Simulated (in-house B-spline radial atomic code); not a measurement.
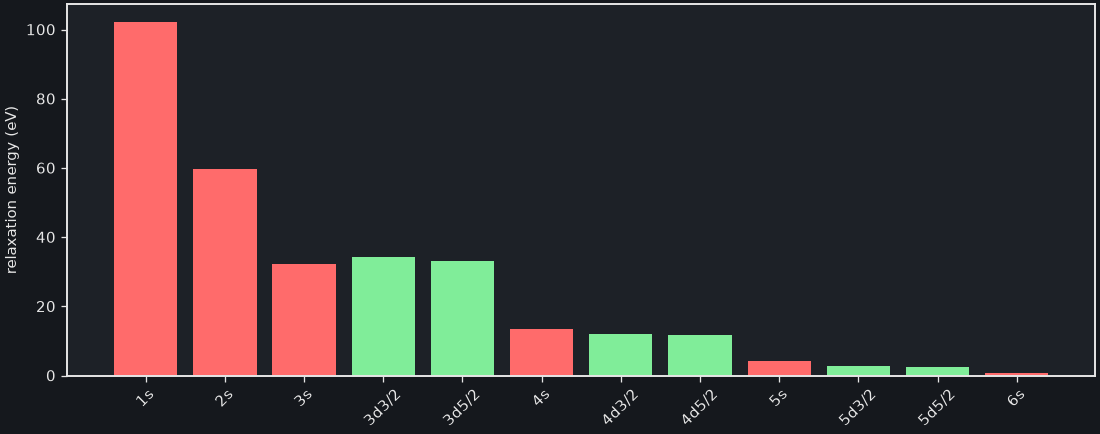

System: the neptunium ion Np⁷⁺, configuration [Xe] 4f14 5d10 5f1 6s2 6p5 (open shells shared over both j by 2j + 1). Method: Dirac-Hartree-Fock, average of configuration, Fermi nucleus, basis-set limit; computed with an in-house B-spline radial code. One electron is taken from each of the shells shown in turn, and the ion is relaxed; bars are coloured by l. The plot shows the relaxation energy, Koopmans' value −ε less the difference of self-consistent energies.

Which hole relaxes most, and what are the binding energies?

Among the shells shown the largest bar is that of 1s. 1s: −ε = 119.6 keV, relaxed 119.5 keV, relaxation 102.2 eV; 2s: −ε = 22.70 keV, relaxed 22.64 keV, relaxation 59.7 eV; 3s: −ε = 5909 eV, relaxed 5877 eV, relaxation 32.3 eV; 3d3/2: −ε = 4001 eV, relaxed 3967 eV, relaxation 34.3 eV; 3d5/2: −ε = 3812 eV, relaxed 3779 eV, relaxation 33.1 eV; 4s: −ε = 1633 eV, relaxed 1619 eV, relaxation 13.4 eV; 4d3/2: −ε = 938.7 eV, relaxed 926.5 eV, relaxation 12.1 eV; 4d5/2: −ε = 892.4 eV, relaxed 880.8 eV, relaxation 11.6 eV.

Timing: 13 timed runs behind this took 1.1 to 1.5 s of wall time each (median 1.2 s), on one thread (processor not recorded).
